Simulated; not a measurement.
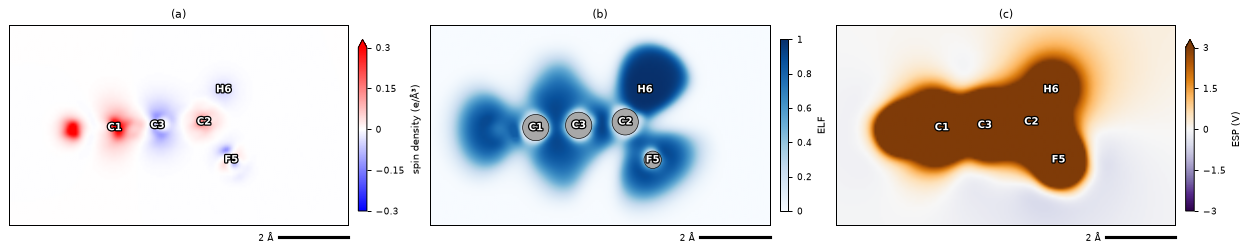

*C3HF2 (SMILES FC#C[CH]F) (doublet). (a) spin density (α minus β); (b) electron localisation function; (c) electrostatic potential on the plane of atoms F5, C2 and H6. Grey discs cover the atomic cores in the ELF map.*

Geometry: B3LYP/6-31G*.

The calculation used isolated molecule in a Gaussian basis; Kohn-Sham density functional theory, functional PBE0.

The calculation's input:

```
crystal:
  periodic: [false, false, false]
  atoms:
    - symbol: C
      position_ang: [1.064911, 1.371596, -0.826445]
    - symbol: C
      position_ang: [-1.231524, 0.196605, -0.696235]
    - symbol: C
      position_ang: [0.009054, 0.706464, -0.686774]
    - symbol: F
      position_ang: [2.310987, 1.475628, -0.457043]
    - symbol: F
      position_ang: [-1.593098, -0.768103, -1.560352]
    - symbol: H
      position_ang: [-2.032831, 0.473989, -0.019421]
basis:
  gaussian:
    orbitals: def2-TZVPD
magnetization:
  spin_polarized: true
  initial_magnetization: 1
hamiltonian:
  xc: {name: PBE0}
output:
  forces: true
  orbitals: {seedname: orbitals}
```

Run with:

```sh
dft run input.yaml --threads 1 --pin off --max-ram 2610MiB --events-out events.jsonl --progress --plain --runs-dir runs
```

Describe what can be read from this map.

Answer. The section cuts through C, F and H sites. C–C (1.26 Å): the ELF peaks at about 0.85 between the atoms (a short, multiple covalent bond). C–H (1.08 Å): the ELF climbs to about 1 towards the hydrogen, as it does in any bond to H: an ordinary covalent bond to hydrogen. C–C (1.34 Å): the ELF peaks at about 0.90 between the atoms: a multiple bond. C–F (1.34 Å): the ELF peaks at about 0.85 between the atoms, as expected for a polar covalent bond. The ELF also peaks beside F5 and F4, away from the bonds: non-bonding electrons, paired or unpaired. The unpaired spin (1 electron) lies mostly on C1 (about 0.5), C2 (about 0.4) and F4 (about 0.1), in electrons by Hirshfeld's partition, with opposite, polarisation-induced spin on C3. Outside the dense part of the molecule the potential is most negative (−0.6 V) near F5.

Cost: the run behind this (6 atoms in its input) needed 6.9 s (wall time) on one thread of Intel Xeon 6975P-C (Granite Rapids). The host was shared, and the program was a development build.
